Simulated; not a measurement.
Mg12Br: several calculations on one system

**1. Relaxation**

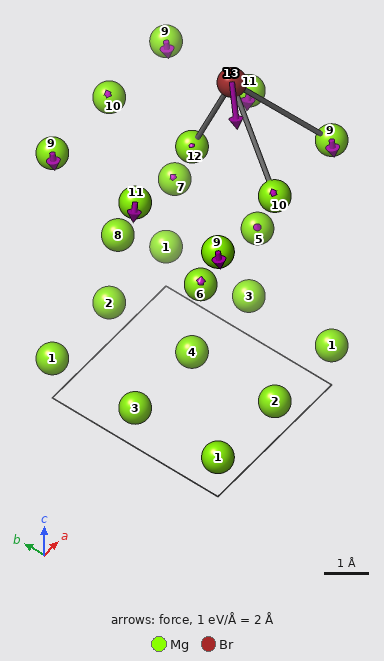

Starting geometry of a slab of composition Mg12Br with the computed forces as purple arrows. A ball-and-stick model of the cell of the calculation, outlined in the plane, without the vacuum, seen from a free direction.

It is Br on Mg(0001), set down by a guess. The run prepares the start of a later molecular dynamics calculation, from a guessed geometry. 4 atoms are held fixed.

Theory: DFT LDA, scalar-relativistic, plane waves, PAW. (plane-wave cutoff 420 eV; k-point mesh 2 × 2 × 1; occupations fermi dirac; smearing width 0.1 eV; no spin polarisation; atoms relaxed in a fixed cell; force threshold 0.08 eV/Å; at most 25 steps)

Question: What follows when this structure is relaxed?

Answer: It isn't relaxed: the largest force vector, on Br13, is 0.59 eV/Å. The final displacements follow the starting forces only in part (cosine between the two patterns 0.47). The energy falls by 0.246 eV per cell of the calculation in 6 accepted moves (7 points after the start). Largest force component left free by the constraints: 0.59 eV/Å at the start, 0.017 eV/Å at the end. 1 step only repeated the SCF at the same geometry. Br13 moves most: 0.95 Å at 64° to the normal (−c side). By element the largest moves are Br 0.95 Å, Mg 0.29 Å. The cell doesn't change. Among the contacts that change: Mg9–Br13 3.530 → 2.728 Å, Mg10–Br13 2.789 → 2.704 Å, Mg12–Br13 2.676 → 2.705 Å. Among the angles between lasting bonds that change: Mg10–Br13–Mg12 71.9° → 74.5°. Cost: 59 s on 1 thread of Arm Neoverse V1 (shared host), peak memory 0.64 GiB.

Limits of the set-up: the cell has an odd number of electrons but was run without spin polarisation; the k-point mesh may be coarse for a cell with partly filled bands; the program's low-accuracy preset was used; the periodic images lie only 6.4 Å apart, so the values are limited by the cell's size.

**2. Dynamics**

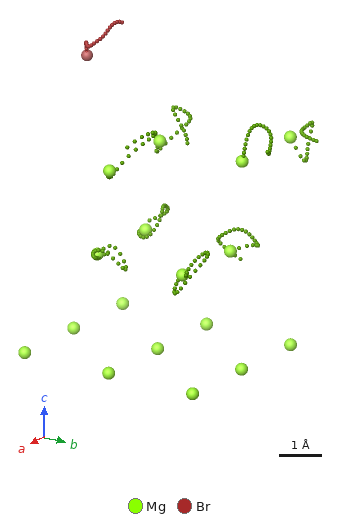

Molecular dynamics of Br on Mg(0001) (13 atoms in the cell), 300 fs long. Dots mark each atom's position at evenly spaced times, in the colour of its element; spheres stand at the starting positions. Fixed atoms have no trace. Seen slightly off an axis in the simulation cell, with the vacuum cut short.

Computed with an electronic-structure code, DFT LDA, scalar-relativistic, plane waves, PAW. Run with plane-wave cutoff 420 eV; k-point mesh 2 × 2 × 1; Fermi-Dirac smearing 0.1 eV; low-accuracy preset; 4 atoms held fixed; constant energy (NVE); velocities drawn for 2400 K; time step 3 fs.

### What do the traces tell about the motion?

In the second half of the run the atoms are, in the root-mean-square, this far from where they began (common drift taken out): Br 0.83 Å, Mg 0.72 Å. Against the typical shortest distance between atoms in the first frame, about 3.0 Å these are large excursions, but over 300 fs one can't yet tell strong vibration from the start of diffusion. The total energy stays between −0.031 and 0.43 meV per atom of its start. A straight-line fit has a slope that amounts to +0.076 meV per atom over 300 fs (under 0.1 % of the mean kinetic energy), and the ripple about it is 0.3 % of the kinetic energy's fluctuation. With a drift under 2 % and a ripple under 7 %, the integration is accurate.

Limits of the set-up: the cell has an odd number of electrons but was run without spin polarisation; the k-point mesh may be coarse for a cell with partly filled bands; the program's low-accuracy preset was used; the periodic images lie only 6.4 Å apart, so the values are limited by the cell's size.

**3. Dynamics**

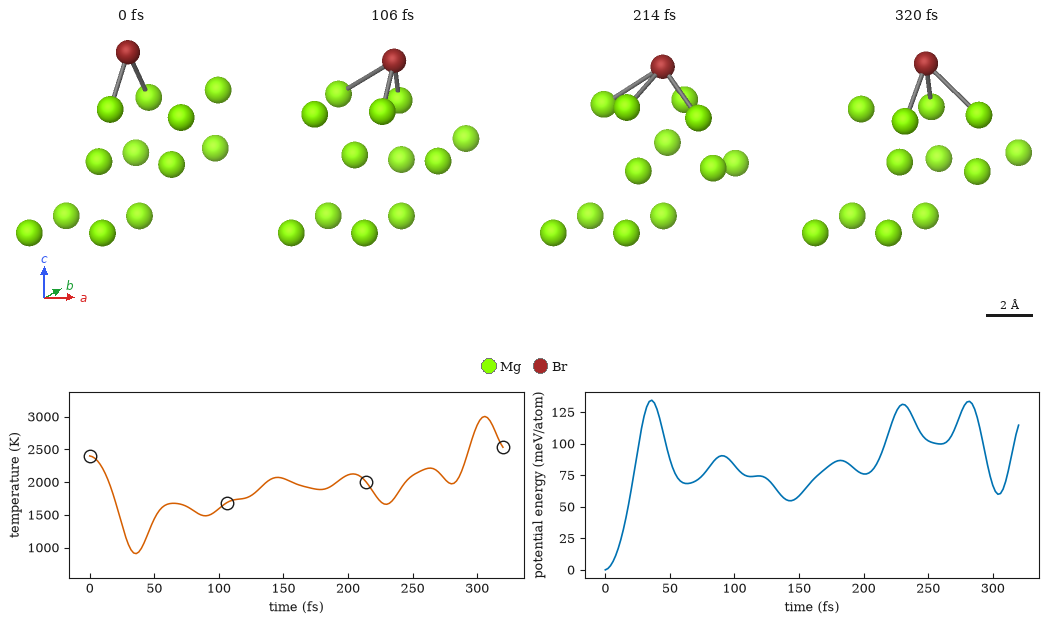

First-principles dynamics of Br on Mg(0001) (13 atoms in the cell), 320 fs long. It starts from the last geometry of an earlier run, with fresh velocities. Frames and the history of the run. Style: ball-and-stick. Shown: the simulation cell, with the vacuum cut short, from a free direction. Atoms that leave the cell re-enter on the other side. Bonds to atoms that aren't drawn are left out.

Method: DFT LDA, scalar-relativistic, plane waves, PAW. Run with plane-wave cutoff 420 eV; k-point mesh 2 × 2 × 1; Fermi-Dirac smearing 0.1 eV; low-accuracy preset; 4 atoms held fixed; Nosé-Hoover thermostat (NVT); set temperature 2400 K; time step 2 fs; thermostat time 200.0 fs.

Input
```yaml
accuracy: low
crystal:
  lattice:
    - [6.42, 0.0, 0.0]
    - [3.21, 5.559883, 0.0]
    - [0.0, 0.0, 16.21304]
  atoms:
    - { symbol: Mg, position: [0.0, 0.0, 0.0616787] }
    - { symbol: Mg, position: [0.5, 0.0, 0.0616787] }
    - { symbol: Mg, position: [0.0, 0.5, 0.0616787] }
    - { symbol: Mg, position: [0.5, 0.5, 0.0616787] }
    - { symbol: Mg, position: [-0.2152345, 0.37089081, 0.21890859] }
    - { symbol: Mg, position: [0.30508183, 0.33792486, 0.22995741] }
    - { symbol: Mg, position: [-0.16531328, 0.86342877, 0.21755412] }
    - { symbol: Mg, position: [0.2886797, 0.87007639, 0.2036235] }
    - { symbol: Mg, position: [-0.03178397, 0.13659442, 0.37354173] }
    - { symbol: Mg, position: [0.48029828, 0.14269967, 0.39541009] }
    - { symbol: Mg, position: [-0.01428007, 0.60251294, 0.4060873] }
    - { symbol: Mg, position: [0.48013099, 0.66527245, 0.37896313] }
    - { symbol: Br, position: [0.52208658, 0.30082636, 0.54102731] }
basis:
  ecutwfc: 420.0
kpoints:
  mp_grid: { grid: [2, 2, 1] }
hamiltonian:
  xc: lda
scf:
  occupations: { method: fermi_dirac, width: 0.1 }
  lower_state_search: "off"
md:
  timestep: 2
  n_steps: 160
  ensemble: nvt_nose_hoover
  temperature: 2400.0
  initial_velocities: maxwell_boltzmann
  seed: 801269
  nose_hoover: { tau: 200.0, chain_length: 1 }
  constraints: [{ sites: [0, 1, 2, 3] }]
```

Launched with:
```bash
dft run input.yaml --threads 1 --pin off --max-ram 3072MiB --backend cpu --events-out ev --progress --plain --runs-dir out
```

Question: What happens in this trajectory?

Answer: Root-mean-square distances from the starting positions over the second half, with the common drift of all atoms taken out: Mg 0.89 Å, Br 0.78 Å. Against the typical shortest distance between atoms in the first frame, about 2.9 Å these are wide excursions, but the first-neighbour bonds of the start all hold: the network flexes, or its layers or units shift against each other, without breaking. Over the second half the temperature averages 2134 K (spread ±341 K). The potential energy in the second half lies on average 97.0 meV per atom above the first frame.

Limits of the set-up: the cell has an odd number of electrons but was run without spin polarisation; the k-point mesh may be coarse for a cell with partly filled bands; the program's low-accuracy preset was used; the periodic images lie only 6.4 Å apart, so the values are limited by the cell's size.
